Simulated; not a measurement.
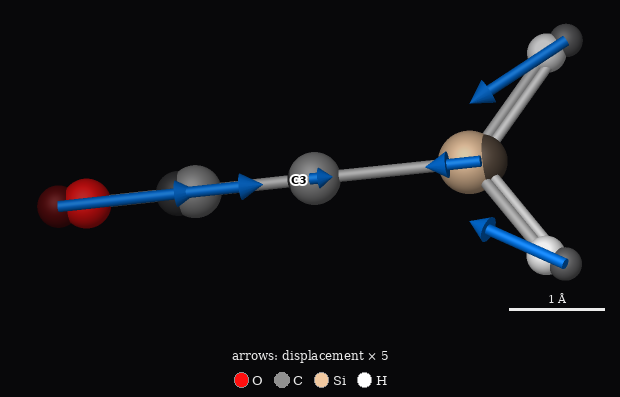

A relaxation of C2H2OSi. The starting structure is drawn faded, the final one solid; blue arrows show the displacements, magnified 5 times. The two geometries are superimposed by the best rigid fit.

A ball-and-stick model, seen at a tilt.



The calculation used RKS PBE-D4/def2-SVP. Set-up: force threshold 0.03 eV/Å; at most 250 steps.

**What happened in the run?**

After 4 geometry steps the energy has fallen by 1.876 eV. The largest force component goes from 6.4 to 0.017 eV/Å. The atom that moves furthest after the best rigid fit is the O atom (0.31 Å). Largest moves by element: O 0.31 Å, H 0.25 Å, C 0.19 Å, Si 0.12 Å. Some distances before and after: C–Si 1.857 → 1.685 Å, H–Si 1.657 → 1.499 Å, C–C 1.430 → 1.295 Å, C–O 1.304 → 1.184 Å. Cost: 5.5 s on 2 threads of Arm Neoverse V1, on a shared host.
